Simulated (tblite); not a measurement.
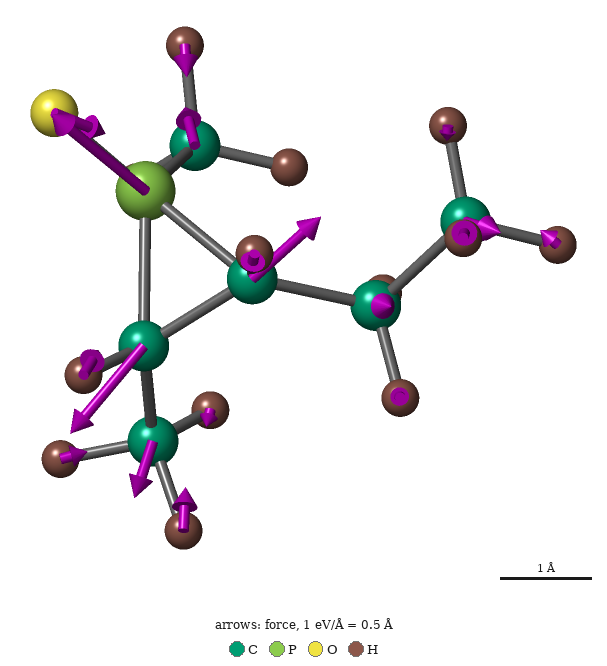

Starting geometry of C6H13OP with the computed forces as purple arrows. The picture is a ball-and-stick view, seen at a tilt.

Theory: GFN2-xTB geometry optimisation, gas phase in tblite 0.8.0. 

Is this structure relaxed? If not, where do the atoms go?

It isn't relaxed: the largest force vector, on the P atom, is 3.37 eV/Å. The final displacements have little in common with the starting forces (cosine between the two patterns 0.14). The largest move after the best rigid fit is that of an H atom, 0.61 Å. Largest moves by element: H 0.61 Å, C 0.21 Å, O 0.19 Å, P 0.12 Å. Among the contacts that change: C–C 1.493 → 1.573 Å, C–H 1.128 → 1.088 Å, C–P 1.783 → 1.818 Å, O–P 1.505 → 1.470 Å. Bond angles that change, for instance: C–C–P 119.2° → 126.6°, C–P–O 114.7° → 121.9°, C–P–C 121.2° → 114.6°. Among other motions, torsion angles change about C–P by about 25°, C–C by about 20°. Over 107 geometry steps the energy falls by 0.518 eV.

Time and hardware: the GFN2-xTB geometry optimisation behind this (21 atoms in its input) needed 0.84 s of wall time on one thread of Intel Xeon Platinum 8581C, with a peak memory of 0.18 GiB. The host was shared with other jobs.
